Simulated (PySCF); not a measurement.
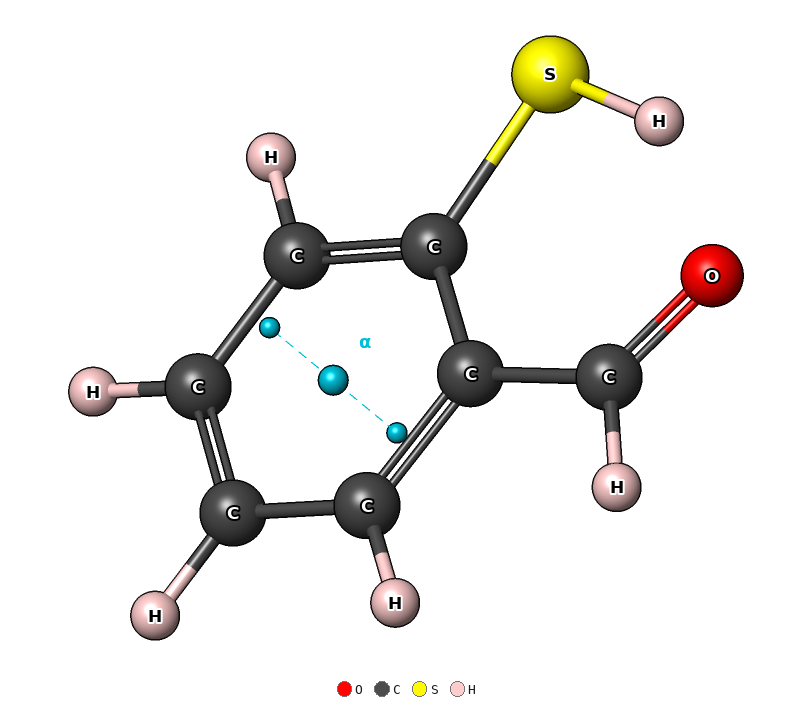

The small points mark where nucleus-independent chemical shifts (NICS) were computed: at the centre of each lettered ring and 1 Å above and below it. Computed geometry: GFN2-xTB optimisation. No frequency run is at hand to confirm it as a minimum. Properties computed with GIAO PBE0/pcSseg-1 NMR shielding, non-relativistic, gas phase (PySCF 2.14.0).

Give NICS(0), NICS(1) and the out-of-plane component NICS(1)zz for each ring (means of the two sides).

```csv
ring,members,NICS(0),NICS(1),NICS(1)zz
α,C6,−7.0,−9.9,−23.2
```

Values in ppm.

**What do the values say about the ring currents?**

Ring α: diatropic, as in an aromatic ring. NICS is one index among several.

The PBE0/pcSseg-1 NMR shielding run behind this (15 atoms in its input) took 56 s of wall time on one thread of Arm Neoverse N1, with a peak memory of 0.84 GiB. The host was shared with other jobs, which can slow a run.
